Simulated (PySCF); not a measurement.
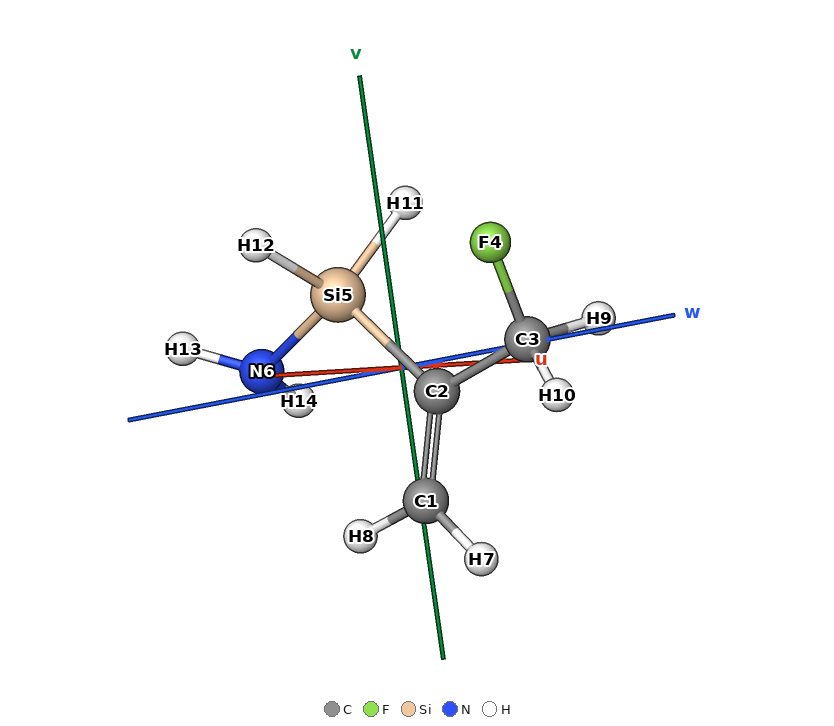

The lines u, v and w are the principal axes of the static dipole polarisability. The computed structure is the end point of a PBE0-D3(BJ)/def2-SVP optimisation. No frequency run is at hand to confirm it as a minimum. Method: PBE0/def2-TZVP (PySCF 2.14.0).

**Along which axis is the molecule most polarisable, and along which least?**

Most along v, least along u.

**Give the three principal values.**

u 54.6, v 80.8, w 74.2 bohr³; mean 69.9, anisotropy 23.6 bohr³.

Time and hardware: the TDDFT PBE0/def2-TZVP run behind this (14 atoms in its input) took 53 s on one thread of Arm Neoverse V1, with a peak memory of 0.91 GiB. The host was shared with other jobs.
